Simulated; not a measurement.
# Calculations on SnH4SCl2

### Relaxation

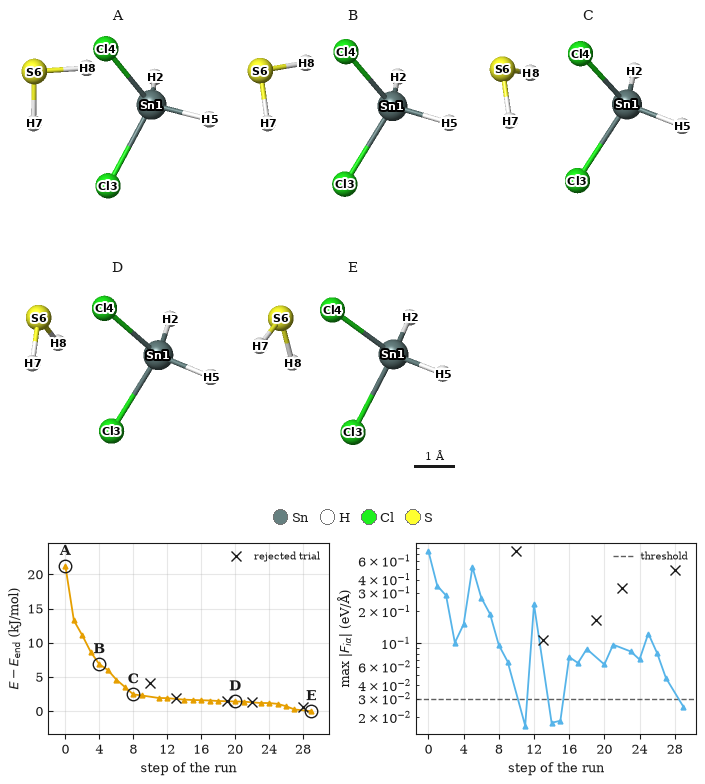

Frames of a relaxation of SnH4SCl2, marked on the history of the run. The picture is a ball-and-stick view, seen from a free direction.

The run was meant to prepare an end point of a later path (reaction) calculation, from a guessed geometry; whether the relaxed structure still is that end point isn't judged here.

All numbers below come from an electronic-structure code, RKS PBE0/def2-SVP. (no spin polarisation; force threshold 0.03 eV/Å; at most 50 steps)

What happens along the run?

Answer. The largest move after the best rigid fit is that of H8, 1.50 Å. By element the largest moves are H 1.50 Å, Cl 0.59 Å, S 0.48 Å, Sn 0.19 Å. Some distances before and after: Sn1–H2 1.731 → 1.697 Å, S6–H8 1.378 → 1.350 Å, Sn1–Cl4 2.341 → 2.346 Å, S6–H7 1.354 → 1.349 Å. Bond angles that change, for instance: Cl3–Sn1–Cl4 110.2° → 107.1°. The energy falls by 21.2 kJ/mol in 24 accepted moves (29 points after the start). The largest force component goes from 0.74 to 0.025 eV/Å. The line search rejected the trial steps at points 10, 13, 19, 22, 28 of the run, counted from 0. The forces were under the threshold at step 11 (counted from 0), but the run went on from there. From step 0 to 4: H8 moves most (0.71 Å), energy −14.4 kJ/mol. From step 4 to 8: H8 moves most (0.56 Å), energy −4.40 kJ/mol. From step 8 to 20: H7 moves most (0.45 Å), energy −1.04 kJ/mol. From step 20 to 29: H7 moves most (0.55 Å), energy −1.42 kJ/mol.

### Relaxation

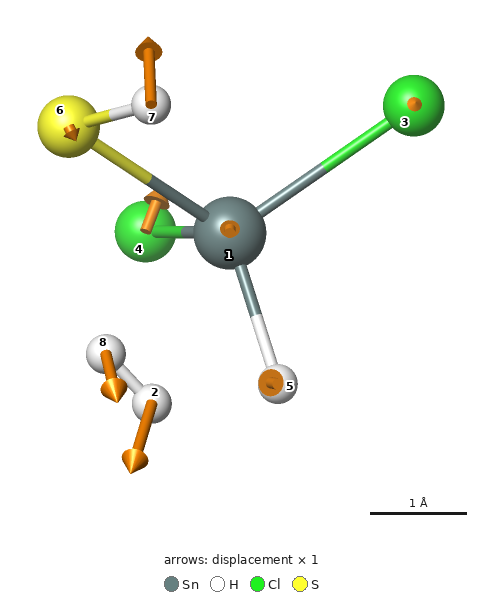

A relaxation of SnH₄SCl₂. The starting structure is drawn; orange arrows show the displacements, at their true length. The two geometries are superimposed by the best rigid fit.

The picture is a ball-and-stick view, seen from a free direction.

The run was meant to prepare an end point of a later path (reaction) calculation, from a guessed geometry; whether the relaxed structure still is that end point isn't judged here.

The calculation used RKS PBE0/def2-SVP. Set-up: no spin polarisation; force threshold 0.03 eV/Å; at most 50 steps.

Question: What did the optimiser do to the structure, and how much energy did it gain?

Answer: After 17 accepted moves (19 points after the start) the energy has fallen by 20.7 kJ/mol. Largest force component: 1.7 eV/Å at the start, 0.026 eV/Å at the end. The line search rejected the trial steps at points 8, 14 of the run, counted from 0. The forces were under the threshold at step 7 (counted from 0), but the run went on from there. The largest move after the best rigid fit is that of H2, 1.13 Å. Largest moves by element: H 1.13 Å, Cl 0.59 Å, Sn 0.22 Å, S 0.18 Å. Near-neighbour distances that change, for instance: H2–H8 0.719 → 0.762 Å, Sn1–S6 2.430 → 2.401 Å. Among the angles between lasting bonds that change: Cl4–Sn1–S6 104.2° → 110.5°, H5–Sn1–S6 121.2° → 115.0°, Cl3–Sn1–H5 106.5° → 110.4°. Among other motions, groups turn about Sn1–S6 by about 60°.

Limits of the set-up: the start holds two separate molecules, 2.3 Å apart at their closest, whose relative position is a soft coordinate and is computed without a dispersion correction.

### Path

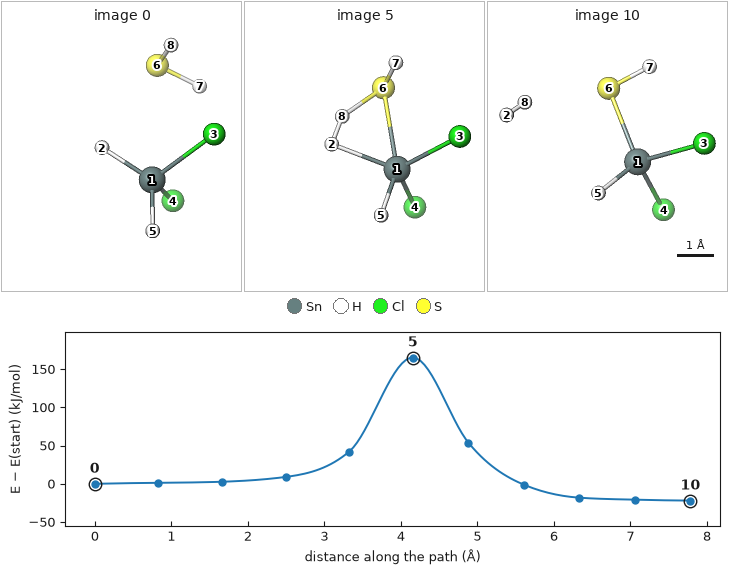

A nudged-elastic-band calculation for SnH4SCl2, made up at the start of SnH₂Cl₂ and H$_{2}$S. Images are numbered from 0 (start) to 10 (end). Style: ball-and-stick. Shown from a free direction.

The calculation used RKS PBE0/def2-SVP. Set-up: 9 movable images; climbing image; force threshold 0.03 eV/Å; iteration limit 59; starting path through a guess of the saddle point.

Describe the mechanism and the energy profile.

The highest point, image 5, lies 165.2 kJ/mol above the start and 187.2 kJ/mol above the end; the end is at −21.9 kJ/mol relative to the start. Breaking: S6–H8 (1.35 → 1.67 at the top → 3.18 Å), Sn1–H2 (1.70 → 2.00 at the top → 4.29 Å). Forming: H2–H8 (3.60 → 1.03 at the top → 0.76 Å), Sn1–S6 (3.80 → 2.68 at the top → 2.40 Å). The band is converged. At the top, the vibrational analysis gives one imaginary mode (1421i cm⁻¹), as a transition state must have.

Limits of the set-up: the start holds two separate molecules, 3.3 Å apart at their closest, whose relative position is a soft coordinate and is computed without a dispersion correction.

Wall times: PBE0/def2-SVP relaxation (2 runs, 8 atoms), 64 s to 1.9 min each; PBE0/def2-SVP vibrational analysis, 1.8 min; PBE0/def2-SVP path search (8 atoms), 7.2 min. They ran on 2 threads of Arm Neoverse V1. Launch command: `dft run input.yaml --threads 2 --pin off --max-ram 3072MiB --backend cpu --events-out ev --progress --plain --runs-dir out`. Each time covers all that its run computed. The hosts were shared with other jobs. The program was a development build.
